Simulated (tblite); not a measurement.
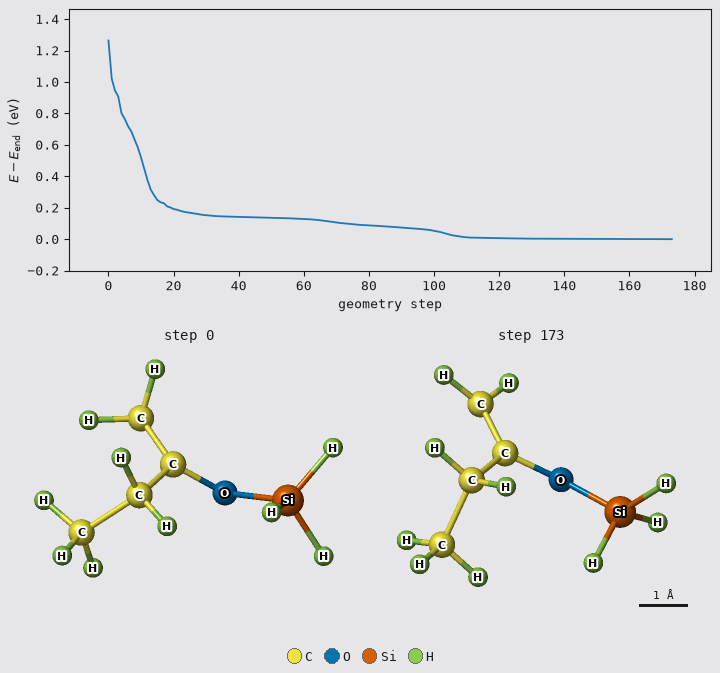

First and last geometry of a relaxation of C4H10OSi (charge −1, multiplicity 2), with the history of the run. Style: ball-and-stick. Shown at a tilt.

The calculation used GFN2-xTB geometry optimisation, gas phase (tblite). 

What do the curves and the structures tell?

Answer. It converged. The energy falls by 1.263 eV in 173 geometry steps. An H atom moves most after the best rigid fit: 1.32 Å. By element the largest moves are H 1.32 Å, C 0.51 Å, O 0.36 Å, Si 0.34 Å. Near-neighbour distances that change, for instance: C–C 1.456 → 1.394 Å, O–Si 1.690 → 1.631 Å, C–H 1.135 → 1.078 Å, H–Si 1.456 → 1.492 Å. Among the angles between lasting bonds that change: C–O–Si 118.4° → 137.7°, H–Si–H 107.7° → 124.6°, O–Si–H 113.4° → 129.8°. Among other motions, groups turn about C–C by about 30°, O–Si by about 25°, C–O by about 20°. Cost: 0.93 s on 1 thread of Arm Neoverse V2, with other jobs on the host.
